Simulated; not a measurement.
# Electronic density of states of amorphous Si₃N₄ at 3.16 g/cm³

Amorphous Si₃N₄ at 3.16 g/cm³. The cell has 84 atoms. It was melted and quenched with a machine-learned potential, then relaxed with the functional used here. Calculated with the PBE functional (a plane-wave cutoff of 420 eV and the Γ point alone). The curves show what each element contributes.

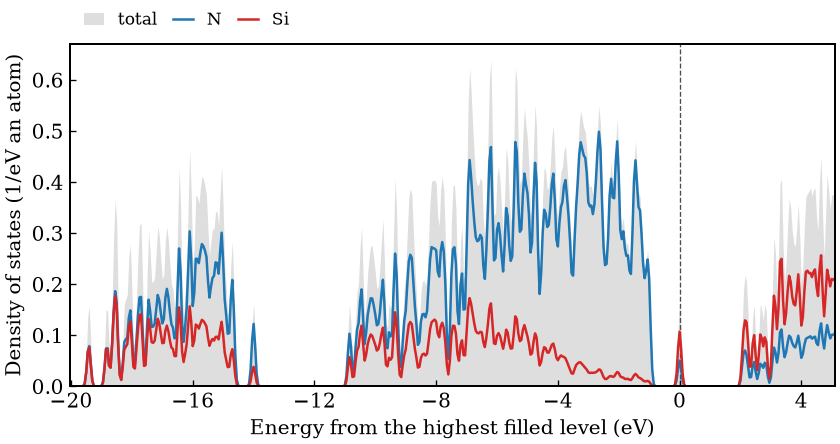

The gap between the highest filled and the lowest empty level is 2.1 eV. Only the Γ point was run; other k-points may narrow this a little. The uppermost 1.5 eV of filled states are mostly N p (about 85 %). The coloured curves come from projections on atomic orbitals, which miss part of the empty states. PBE as a rule gives too small a gap. This cell is one sample of the disorder; single levels at the edges of the gap, and with them its width, differ from sample to sample.

Cost of the run (SCF and DOS, PBE, Si3N4, 84 atoms, k-mesh 1×1×1, cutoff 420 eV): 9.5 s of wall time on 4 threads of Arm Neoverse V2, shared host.
